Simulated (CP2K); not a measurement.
**[OF2]+ (SMILES F[O+]F) at UPBE/DZVP-MOLOPT-SR-GTH (core potential)**

What is the energy change on altering one bond length of [OF2]+ at UPBE/DZVP-MOLOPT-SR-GTH (core potential)? 

The results are computed with CP2K 2026.2.

4 further runs of the same task are left out: 2 that didn't finish, 2 set aside as unsound or not needed.

## Step 1: The molecule

The species is [OF2]+ (3 atoms), meant as a doublet with charge +1. As SMILES, `F[O+]F`. Geometry: relaxed at PBE0-D4/def2-TZVP.

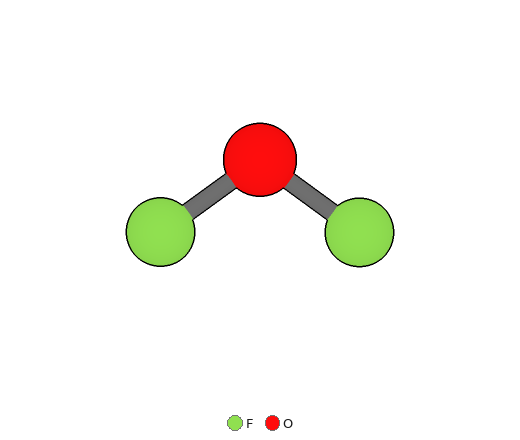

Viewed from a chosen angle; fluorine green, oxygen red.

## Step 2: A single-point energy at UPBE/DZVP-MOLOPT-SR-GTH (core potential)

qs.inp reads:

```
&GLOBAL
  PROJECT qs
  RUN_TYPE ENERGY
  PRINT_LEVEL MEDIUM
&END
&FORCE_EVAL
  METHOD QUICKSTEP
  &DFT
    BASIS_SET_FILE_NAME BASIS_MOLOPT
    POTENTIAL_FILE_NAME GTH_POTENTIALS
    CHARGE 1
    MULTIPLICITY 2
    UKS T
    &QS
      METHOD GPW
      EPS_DEFAULT 1.0E-10
    &END
    &MGRID
      CUTOFF 400
      REL_CUTOFF 50
      NGRIDS 4
    &END
    &POISSON
      PERIODIC NONE
      POISSON_SOLVER MULTIPOLE
    &END
    &SCF
      SCF_GUESS ATOMIC
      EPS_SCF 1.0E-06
      MAX_SCF 30
      &OT
        MINIMIZER DIIS
        PRECONDITIONER FULL_ALL
      &END
      &OUTER_SCF
        EPS_SCF 1.0E-06
        MAX_SCF 10
      &END
    &END
    &XC
      &XC_FUNCTIONAL PBE
      &END
    &END
    &PRINT
      &MOMENTS
        PERIODIC F
        REFERENCE COM
        MAX_MOMENT 1
      &END
      &MO_CUBES
        NLUMO 3
        NHOMO -1
        WRITE_CUBE F
      &END
      &HIRSHFELD OFF
      &END
    &END
  &END
  &SUBSYS
    &CELL
      ABC 8.8 7.8 8
      PERIODIC NONE
    &END
    &COORD
      SCALED T
      F    0.60460455   0.44780641   0.56265625
      O    0.50010909   0.55219359   0.51043875
      F    0.39539545   0.46227051   0.43734375
    &END
    &KIND F
      BASIS_SET DZVP-MOLOPT-SR-GTH-q7
      POTENTIAL GTH-PBE-q7
    &END
    &KIND O
      BASIS_SET DZVP-MOLOPT-SR-GTH-q6
      POTENTIAL GTH-PBE-q6
    &END
  &END
&END
```

On the command line:

```bash
$ OMP_NUM_THREADS=1 cp2k.psmp -i qs.inp > qs.out 2>&1
```

Output:

```text
CP2K| version string:                                       CP2K version 2026.2
 CP2K| Input file name                                                    qs.inp

 GLOBAL| Basis set file name                                        BASIS_MOLOPT
 GLOBAL| Potential file name                                      GTH_POTENTIALS
 GLOBAL| Coordinate file name                                      __STD_INPUT__
 GLOBAL| Method name                                                        CP2K
 GLOBAL| Project name                                                         qs
 GLOBAL| Run type                                                         ENERGY
 GLOBAL| FFT library                                                       FFTW3
 GLOBAL| Diagonalization library                                       ScaLAPACK
 GLOBAL| Global print level                                               MEDIUM
 GLOBAL| Total number of message passing processes                             1
 GLOBAL| Number of threads for this process                                    1
 GLOBAL| CPU model name                                                  UNKNOWN

 CELL| Volume [angstrom^3]:                                           549.120000
 CELL| Vector a [angstrom]:       8.800     0.000     0.000   |a| =     8.800000
 CELL| Vector b [angstrom]:       0.000     7.800     0.000   |b| =     7.800000
 CELL| Vector c [angstrom]:       0.000     0.000     8.000   |c| =     8.000000
 CELL| Angle (b,c), alpha [degree]:                                    90.000000
 CELL| Angle (a,c), beta  [degree]:                                    90.000000
 CELL| Angle (a,b), gamma [degree]:                                    90.000000
 CELL| Numerically orthorhombic:                                             YES
 CELL| Periodicity                                                          NONE

 GENERATE|  Preliminary Number of Bonds generated:                             0
 GENERATE|  Achieved consistency in connectivity generation.

 PW_GRID| Information for grid number                                          1
 PW_GRID| Cutoff [a.u.]                                                     41.1
 PW_GRID| spherical cutoff:                                                   NO
 PW_GRID|   Bounds   1              0      49                Points:          50
 PW_GRID|   Bounds   2              0      49                Points:          50
 PW_GRID|   Bounds   3              0      49                Points:          50
 PW_GRID| Volume element (a.u.^3)  0.2965E-01     Volume (a.u.^3)      3705.6455
 PW_GRID| Grid span                                                    HALFSPACE

 DFT| Spin unrestricted (spin-polarized) Kohn-Sham calculation               UKS
 DFT| Multiplicity                                                             2
 DFT| Number of spin states                                                    2
 DFT| Charge                                                                   1
 DFT| Self-interaction correction (SIC)                                       NO
 DFT| Cutoffs: density                                              1.000000E-10
 DFT|          gradient                                             1.000000E-10
 DFT|          tau                                                  1.000000E-10
 DFT|          cutoff_smoothing_range                               0.000000E+00
 DFT| XC density smoothing                                                  NONE
 DFT| XC derivatives                                                          PW

 FUNCTIONAL| PBE:

 QS| Method:                                                                 GPW
 QS| Density plane wave grid type                        NON-SPHERICAL FULLSPACE
 QS| Number of grid levels:                                                    4
 QS| Density cutoff [a.u.]:                                                200.0
 QS| Multi grid cutoff [a.u.]: 1) grid level                               200.0
 QS|                           2) grid level                                66.7
 QS|                           3) grid level                                22.2
 QS|                           4) grid level                                 7.4
 QS| Grid level progression factor:                                          3.0
 QS| Relative density cutoff [a.u.]:                                        25.0
 QS| Interaction thresholds: eps_pgf_orb:                                1.0E-05
 QS|                         eps_filter_matrix:                          0.0E+00
 QS|                         eps_core_charge:                            1.0E-12
 QS|                         eps_rho_gspace:                             1.0E-10
 QS|                         eps_rho_rspace:                             1.0E-10
 QS|                         eps_gvg_rspace:                             1.0E-05
 QS|                         eps_ppl:                                    1.0E-02
 QS|                         eps_ppnl:                                   1.0E-07

 ATOMIC KIND INFORMATION

  1. Atomic kind: F                                     Number of atoms:       2

     Orbital Basis Set                                     DZVP-MOLOPT-SR-GTH-q7

       Number of orbital shell sets:                                           1
       Number of orbital shells:                                               5
       Number of primitive Cartesian functions:                                5
[... 134 lines left out ...]
  Step     Update method      Time    Convergence         Total energy    Change
[... 1 line left out ...]
  Decoupling Energy:                                               0.1067230422
[... 1 line left out ...]
  Decoupling Energy:                                               0.1072865259
[... 1 line left out ...]
  Decoupling Energy:                                               0.1041236007
[... 1 line left out ...]
  Decoupling Energy:                                               0.1051220511
[... 1 line left out ...]
  Decoupling Energy:                                               0.1041742898
[... 1 line left out ...]
  Decoupling Energy:                                               0.1041874874
[... 1 line left out ...]
  Decoupling Energy:                                               0.1040513321
[... 1 line left out ...]
  Decoupling Energy:                                               0.1037538141
[... 1 line left out ...]
  Decoupling Energy:                                               0.1039039716
[... 1 line left out ...]
  Decoupling Energy:                                               0.1038255795
[... 1 line left out ...]
  Decoupling Energy:                                               0.1038281841
[... 1 line left out ...]
  Decoupling Energy:                                               0.1038268969
[... 1 line left out ...]
  Decoupling Energy:                                               0.1038240622
[... 1 line left out ...]
  Decoupling Energy:                                               0.1038326469
[... 1 line left out ...]
  Decoupling Energy:                                               0.1038261333
[... 1 line left out ...]
  Decoupling Energy:                                               0.1038321651
[... 1 line left out ...]
  Decoupling Energy:                                               0.1038242949
[... 1 line left out ...]
  Decoupling Energy:                                               0.1038286309
[... 1 line left out ...]
  Decoupling Energy:                                               0.1038266498
[... 1 line left out ...]
  Decoupling Energy:                                               0.1038266372
[... 1 line left out ...]
  Decoupling Energy:                                               0.1038269580
[... 1 line left out ...]
  Decoupling Energy:                                               0.1038263317
[... 1 line left out ...]
  Decoupling Energy:                                               0.1038275468
[... 1 line left out ...]
  Decoupling Energy:                                               0.1038265911
[... 1 line left out ...]
  Decoupling Energy:                                               0.1038276223
[... 1 line left out ...]
  Decoupling Energy:                                               0.1038268009
[... 1 line left out ...]
  Decoupling Energy:                                               0.1038271118
[... 1 line left out ...]
  Decoupling Energy:                                               0.1038271270
[... 1 line left out ...]
  Decoupling Energy:                                               0.1038270902
[... 1 line left out ...]
  Decoupling Energy:                                               0.1038271707
[... 11 lines left out ...]
  Core Hamiltonian energy:                                     46.94758736711086
  Hartree energy:                                              71.60435481721974
  Exchange-correlation energy:                                -12.22265535329639
[... 1 line left out ...]
  Total energy:                                               -63.82178569268865
[... 1 line left out ...]
  outer SCF iter =    1 RMS gradient =   0.32E-04 energy =        -63.8217856927
[... 12 lines left out ...]
  Step     Update method      Time    Convergence         Total energy    Change
  ------------------------------------------------------------------------------
  Decoupling Energy:                                               0.1038270520
     1 OT DIIS     0.15E+00    1.5     0.00005349       -63.8217858414 -1.49E-07
  Decoupling Energy:                                               0.1038271273
     2 OT DIIS     0.15E+00    0.7     0.00003734       -63.8217860990 -2.58E-07
  Decoupling Energy:                                               0.1038270792
     3 OT DIIS     0.15E+00    0.7     0.00002340       -63.8217862749 -1.76E-07
  Decoupling Energy:                                               0.1038270886
     4 OT DIIS     0.15E+00    0.7     0.00000531       -63.8217863625 -8.76E-08
  Decoupling Energy:                                               0.1038271178
     5 OT DIIS     0.15E+00    0.8     0.00000328       -63.8217863661 -3.59E-09
  Decoupling Energy:                                               0.1038271156
     6 OT DIIS     0.15E+00    0.8     0.00000143       -63.8217863681 -1.99E-09
  Decoupling Energy:                                               0.1038271118
     7 OT DIIS     0.15E+00    0.7     0.00000035       -63.8217863686 -4.79E-10

  *** SCF run converged in     7 steps ***

  Electronic density on regular grids:        -19.0000000302       -0.0000000302
  Core density on regular grids:               19.9999999997       -0.0000000003
  Total charge density on r-space grids:        0.9999999695
  Total charge density g-space grids:           0.9999999695

  Overlap energy of the core charge distribution:               0.00000000000174
  Self energy of the core charge distribution:               -170.15107252372459
  Core Hamiltonian energy:                                     46.94762452323815
  Hartree energy:                                              71.60433127735438
  Exchange-correlation energy:                                -12.22266964547186

  Total energy:                                               -63.82178636860220

  outer SCF iter =    2 RMS gradient =   0.35E-06 energy =        -63.8217863686
  outer SCF loop converged in   2 iterations or   37 steps

  Integrated spin density:                                          1.0000000031
  Integrated absolute spin density:                                 1.0344703017
  Ideal and single determinant S**2 :                    0.750000       0.751842

 !-----------------------------------------------------------------------------!
                     Mulliken Population Analysis

 #  Atom  Element  Kind  Atomic population (alpha,beta) Net charge  Spin moment
       1     F        1         3.471315     3.250817     0.277868     0.220497
       2     O        2         3.057296     2.498062     0.444642     0.559234
       3     F        1         3.471389     3.251120     0.277491     0.220268
 # Total charge and spin       10.000000     9.000000     1.000000     1.000000

 !-----------------------------------------------------------------------------!

 ELECTRIC/MAGNETIC MOMENTS
  Reference Point [Bohr]              8.31533252      7.13153095      7.60566489
  Charges
    Electronic=    -19.00000000    Core=    20.00000000    Total=     1.00000000
  Dipoles are based on the traditional operator.
  Dipole moment [Debye]
    X=  0.8075953E-03 Y=  0.4083692E+00 Z=  0.4490404E-01  Total=      0.4108314

  Eigenvalues of the occupied subspace spin            1
 ---------------------------------------------
      -1.74152946     -1.57865437     -1.25450043     -1.00717136
      -0.95098841     -0.94293227     -0.80983994     -0.77386780
      -0.77283115     -0.69878261
 Fermi Energy [eV] :  -19.014842

  Eigenvalues of the occupied subspace spin            2
 ---------------------------------------------
      -1.72291184     -1.56528610     -1.22720334     -0.99641243
      -0.93154959     -0.89434056     -0.77452349     -0.76711073
      -0.76464867
 Fermi Energy [eV] :  -20.807149

  Using OT eigensolver for additional unoccupied orbitals spin            1
  Lowest Eigenvalues of the unoccupied subspace spin            1
 -----------------------------------------------------
 OT| Eigensolver reached convergence in 175 iterations
      -0.48514158     -0.43477177      0.11762185

  Using OT eigensolver for additional unoccupied orbitals spin            2
  Lowest Eigenvalues of the unoccupied subspace spin            2
 -----------------------------------------------------
 OT| Eigensolver reached convergence in 81 iterations
      -0.62839742     -0.46879835     -0.42061196

 HOMO - LUMO gap [eV] :    5.813468
 HOMO - LUMO gap [eV] :    3.707585

 ENERGY| Total FORCE_EVAL ( QS ) energy [hartree]            -63.821786368602197

 MEMORY| Estimated peak process memory [MiB]                                 628

 -------------------------------------------------------------------------------
 ----                             MULTIGRID INFO                            ----
 -------------------------------------------------------------------------------
 count for grid        1:           6974          cutoff [a.u.]          200.00
 count for grid        2:           2070          cutoff [a.u.]           66.67
 count for grid        3:           1258          cutoff [a.u.]           22.22
 count for grid        4:             40          cutoff [a.u.]            7.41
 total gridlevel count  :          10342

 -------------------------------------------------------------------------------
 -                                                                             -
 -                                T I M I N G                                  -
 -                                                                             -
 -------------------------------------------------------------------------------
 SUBROUTINE                       CALLS  ASD         SELF TIME        TOTAL TIME
                                MAXIMUM       AVERAGE  MAXIMUM  AVERAGE  MAXIMUM
 CP2K                                 1  1.0    0.028    0.028   28.826   28.826
 qs_energies                          1  2.0    0.000    0.000   28.615   28.615
 scf_env_do_scf                       1  3.0    0.000    0.000   27.662   27.662
 scf_env_do_scf_inner_loop           37  4.0    0.002    0.002   26.334   26.334
 qs_ks_update_qs_env                 39  5.0    0.000    0.000   23.159   23.159
 rebuild_ks_matrix                   37  6.0    0.000    0.000   23.157   23.157
 qs_ks_build_kohn_sham_matrix        37  7.0    0.004    0.004   23.157   23.157
 qs_vxc_create                       37  8.0    0.001    0.001   18.980   18.980
 xc_vxc_pw_create                    37  9.0    0.335    0.335   18.979   18.979
 fft_wrap_pw1pw2                   1232 10.4    0.016    0.016   16.822   16.822
 fft_wrap_pw1pw2_200                782 11.9    0.140    0.140   16.184   16.184
 xc_rho_set_and_dset_create          37 10.0    0.327    0.327   10.958   10.958
 fft3d_s                           1233 12.4   10.672   10.672   10.682   10.682
 xc_pw_derive                       444 11.0    0.003    0.003   10.301   10.301
 xc_pw_divergence                    74 10.0    0.002    0.002    7.474    7.474
 -------------------------------------------------------------------------------

 -------------------------------------------------------------------------------
```

Wall time 29 s (1 thread of Arm Neoverse V2, shared host); peak memory 0.61 GiB.

[end of part 1 of 2]
